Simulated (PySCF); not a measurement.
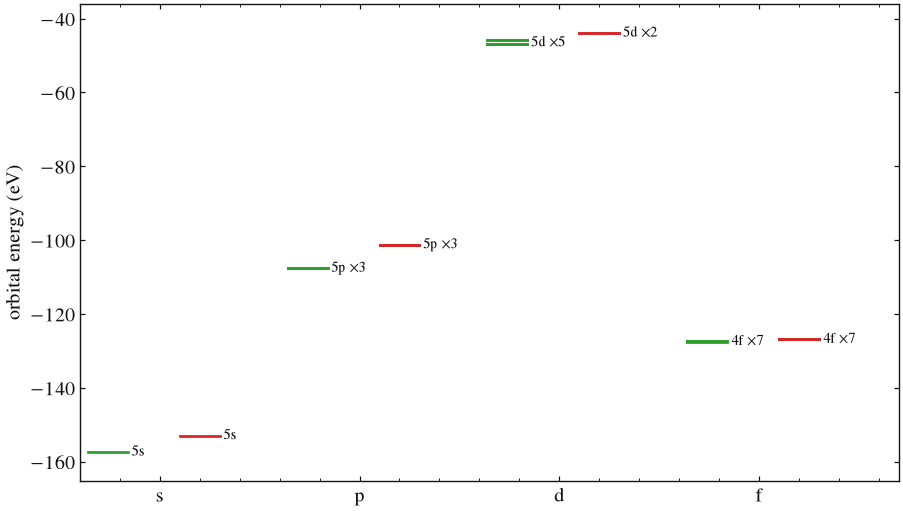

Figure 1. Orbital energies of the mean field, from the top down to −157.4 eV, by angular momentum, α spin at the left of each column and β at the right; ×n counts the orbitals under one label. The highest filled orbital is 5d β at −43.9 eV, the lowest empty one d β at −27.6 eV.

## Pt³⁺: atomic calculation

System: Pt³⁺, configuration 1s2 2s2 2p6 3s2 3p6 3d10 4s2 4p6 4d10 4f14 5s2 5p6 5d7, multiplicity 4.
Method: unrestricted HF, x2c-TZVPPall plus 1 even-tempered diffuse shell per l, spin-free X2C-1e, Gaussian nucleus (PySCF).

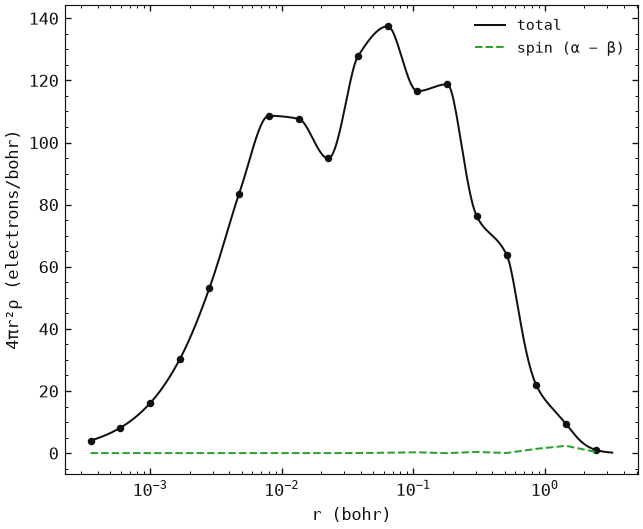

Figure 2. Spherically averaged radial density 4πr²ρ of the mean field and its spin part; markers are the stored points, which are sparse, and the line is a monotone interpolation between them. The largest stored value is 137 electrons/bohr at r = 0.064 bohr. Root-mean-square radii of the shells: 4p 0.469, 4d 0.503, 4f 0.564, 5s 1.02, 5p 1.17, 5d 1.59 bohr.

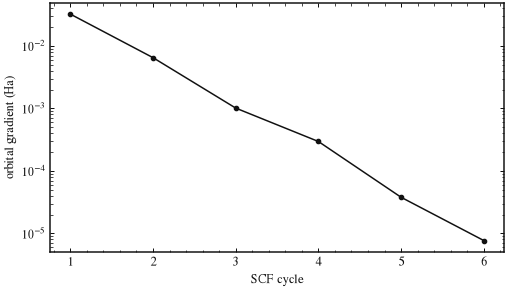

Figure 3. Convergence: orbital gradient against the SCF cycle. The residual falls at every step. It goes from 0.032 to 7.7×10⁻⁶ in 6 steps.

These pictures come from the run below.

**Input**
```python
from pyscf import gto, scf, dft, mp, cc
import basis_set_exchange as bse
mol = gto.M(atom="Pt 0 0 0", charge=3, spin=3, symmetry="D2h",
            basis=gto.basis.parse(bse.get_basis("x2c-TZVPPall", elements=["Pt"], fmt="nwchem", augment_diffuse=1)),
            nucmod="G")
mf = scf.UHF(mol).sfx2c1e()
mf.irrep_nelec = {'Ag': (11, 10), 'B1g': (3, 3), 'B2g': (3, 2), 'B3g': (3, 2), 'Au': (1, 1), 'B1u': (6, 6), 'B2u': (6, 6), 'B3u': (6, 6)}
mf.kernel()
```

The script is an equivalent of what the driver set up; the driver started from orbitals of its own, so the log can be shorter than this script's would be, and it computed the properties (radii, ⟨L²⟩, response) afterwards. It held the occupations shell by shell, which the script's counts by irreducible representation don't always enforce.

**Output (extracts)**
```
damping factor = 0
level_shift factor = 0
DIIS = <class 'pyscf.scf.diis.CDIIS'>
diis_start_cycle = 1
diis_space = 10
diis_damp = 0
SCF conv_tol = 1e-09
SCF conv_tol_grad = None
number electrons alpha = 39  beta = 36
cycle= 1 E= -18408.1661029814  delta_E= -0.00709  |g|= 0.0322  |ddm|= 0.0642
cycle= 2 E= -18408.1663467923  delta_E= -0.000244  |g|= 0.00647  |ddm|= 0.0121
cycle= 3 E= -18408.1663579976  delta_E= -1.12e-05  |g|= 0.00101  |ddm|= 0.00349
cycle= 4 E= -18408.1663581549  delta_E= -1.57e-07  |g|= 0.000295  |ddm|= 0.000453
cycle= 5 E= -18408.1663581898  delta_E= -3.49e-08  |g|= 3.78e-05  |ddm|= 0.000242
cycle= 6 E= -18408.1663581904  delta_E= -6.4e-10  |g|= 7.68e-06  |ddm|= 3.52e-05
converged SCF energy = -18408.1663581904  <S^2> = 3.7542945  2S+1 = 4.0021467
```

**Results in brief**

- outcome: converged
- total energy: −18408.1664 hartree
- ⟨S²⟩: 3.754
- ⟨L²⟩: 12.04
- SCF iterations: 6
- hardware: 1 CPU thread, shared host
- CPU time: 1.9 s (integrals apart)

**Remarks**

Radii and densities are those of the two-component orbitals, without the picture-change correction, so the innermost s shells come out slightly too small (about 1 % for 1s near Z = 40, more for heavier atoms).
